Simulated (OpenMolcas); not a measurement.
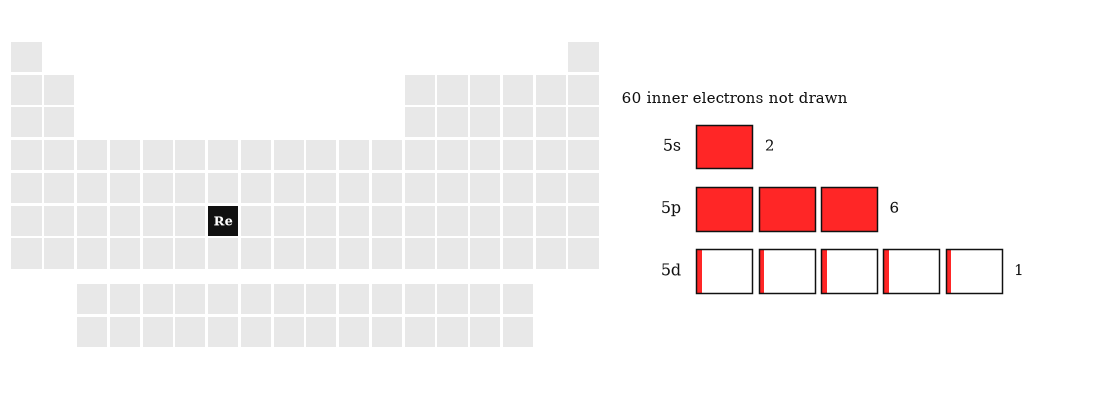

*Left, the place of rhenium in the periodic table; right, the outer shells of the leading configuration of the lowest level: a box for each of the 2l + 1 orbitals, shaded by the share of the shell that is filled, with the electron count at the right.*

Run report: Re⁶⁺ complex, multiconfigurational calculation

- system: Re⁶⁺ with 6 ligands (S; octahedron, 2.47 Å), neutralised by 6 outer point charges of +1 e, whose field is part of the energies.
- method: state-averaged SS-CASPT2, IPEA shift 0.25, imaginary shift 0.1 hartree, closed shells 5s 5p of the metal and the valence shells of the ligands correlated, active space 1 electron in the shell 5d, basis ANO-RCC-VTZP on the metal and ANO-RCC-VDZP on the ligands, DKH2 scalar Hamiltonian, spin-orbit coupling by RASSI with atomic mean-field integrals (OpenMolcas)

The input:
```
&GATEWAY
Coord
7

Re 0.0 0.0 0.0
S 2.470000 0.000000 0.000000
S 0.000000 2.470000 0.000000
S -2.470000 0.000000 0.000000
S 0.000000 -2.470000 0.000000
S 0.000000 0.000000 2.470000
S 0.000000 0.000000 -2.470000
Basis=Re.ANO-RCC-VTZP,S.ANO-RCC-VDZP
Group=XYZ
NoMove
AngMom=0.0 0.0 0.0
AMFI
RICD
XField
3 Angstrom 0
5.270000 0.000000 0.000000 1.000000
0.000000 5.270000 0.000000 1.000000
0.000000 0.000000 5.270000 1.000000
&SEWARD
&RASSCF
FileOrb=start.orb
Symmetry=1
Spin=2
nActEl=1 0 0
Inactive=42 46
Ras2=5 0
CIRoot=5 5 1
SDav=5
CIMx=300
Iter=150 100
PrWF=0.3
OrbListing=Nothing
MaxOrb=0
LevShft=1.0
>>> COPY $Project.JobIph JOB001
&RASSI
NrOfJobIphs=1 5
1 2 3 4 5
IphNames
JOB001
EJob
SpinOrbit
DIPRint=1.0
SOCoupling=1000.0
Subsets=2
Property=9
'ANGMOM' 1 'ANGMOM' 2 'ANGMOM' 3 'MLTPL  1' 1 'MLTPL  1' 2 'MLTPL  1' 3
'AMFI' 1 'AMFI' 2 'AMFI' 3
SOProperty=3
'ANGMOM' 1 'ANGMOM' 2 'ANGMOM' 3
>>> COPY JOB001 $Project.JobIph
&CASPT2
Multistate=5 1 2 3 4 5
NoMult
Frozen=29 31
IPEA=0.25
Imaginary=0.1
MaxIter=60
WThr=0.0 0.3 0.05
PrWF=0.5
NoMix
```

The file start.orb holds starting orbitals from an earlier step. A driver script formed the levels outside the program, from RASSI's spin-orbit matrix and the CASPT2 energies (for multi-state variants, the effective Hamiltonian), averaged over the components of each term or state. The log and the time are those of the CASPT2 step.

Hardware: 1 thread of Arm Neoverse V1, 24 GiB of memory available, shared host.

Launched with:
```bash
OMP_NUM_THREADS=1 MOLCAS_MEM=2457 MOLCAS_PROJECT=a pymolcas a.inp > a.log  # once for each step of the input, in one work folder
```

The program's output (extracts):
```
--- CASPT2 ---
Orbital specifications:
      -----------------------

      Symmetry species                           1   2
                                                ag  au
      Frozen orbitals                           29  31
      Inactive orbitals                         13  15
      Active orbitals                            5   0
      Secondary orbitals                        58  61
      Deleted orbitals                           0   0
      Number of basis functions                105 107
Type of calculation                        SS-CASPT2
      Fock operator                              state-specific
      IPEA shift                                 0.25
      Real shift                                 0.00
      Imaginary shift                            0.10
      The input orbitals will be transformed to quasi-canonical
Reference energy:      -19070.3810799958
      E2 (Non-variational):      -1.5787934824
      Shift correction:          -0.0065505211
      E2 (Variational):          -1.5853440036
      Total energy:          -19071.9664239994
      Residual norm:              0.0000001882
      Reference weight:           0.53408
      Contributions to the CASPT2 correlation energy
      Active & Virtual Only:          0.0000000016
      One Inactive Excited:          -0.0850336111
      Two Inactive Excited:          -1.4937598730
Reference energy:      -19070.3810799956
      E2 (Non-variational):      -1.5787547426
      Shift correction:          -0.0065475908
      E2 (Variational):          -1.5853023333
      Total energy:          -19071.9663823290
      Residual norm:              0.0000001875
      Reference weight:           0.53411
      Contributions to the CASPT2 correlation energy
      Active & Virtual Only:          0.0000000016
      One Inactive Excited:          -0.0850351587
      Two Inactive Excited:          -1.4937195855
::    CASPT2 Root  1     Total energy: -19071.96642400
::    CASPT2 Root  2     Total energy: -19071.96638233
::    CASPT2 Root  3     Total energy: -19071.96638344
::    CASPT2 Root  4     Total energy: -19071.88900265
::    CASPT2 Root  5     Total energy: -19071.88901050
```

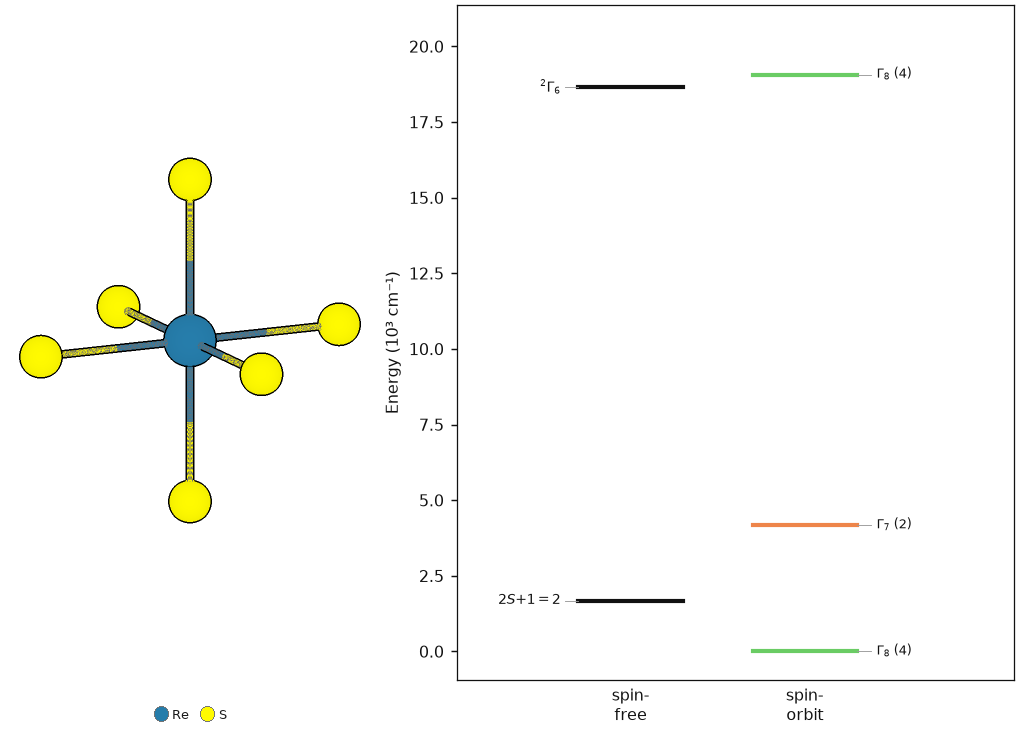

*Re⁶⁺ (5d) with 6 ligands, S²⁻, at 2.47 Å (arrangement: octahedron, Oh), neutralised by outer point charges of +1 e, and its levels. Labels give the representation in O, Td, D4 or D3 as the site allows (double group for half-integer spin) where it could be assigned and, in brackets, the degeneracy; spin-free states, where drawn, share the zero of the spin-orbit levels.*

The ground level is Γ₈, 4-fold degenerate, 100 % from states of spin multiplicity 2. The next level lies at 4,170 cm⁻¹ (Γ₇). A ligand-field fit to the spin-free states gives |10Dq| = 17,000 cm⁻¹.

Results in brief:

- outcome: converged
- energy of the lowest spin-free term: −19071.96640 hartree
- energy of the lowest spin-orbit level: −19071.97400 hartree
- CASPT2 correlation energy: −1.5853 hartree
- largest spread among components of a term: 9.1 cm⁻¹
- lowest reference weight: 0.520
- wall time: 48 s
- peak memory: 0.65 GiB

Notes:

Limits: covalent bonds, ligand orbitals missing from the active space; bare point charges leave oxide and sulfide ligands too diffuse, field too small; distances are set from ionic radii, not optimised.
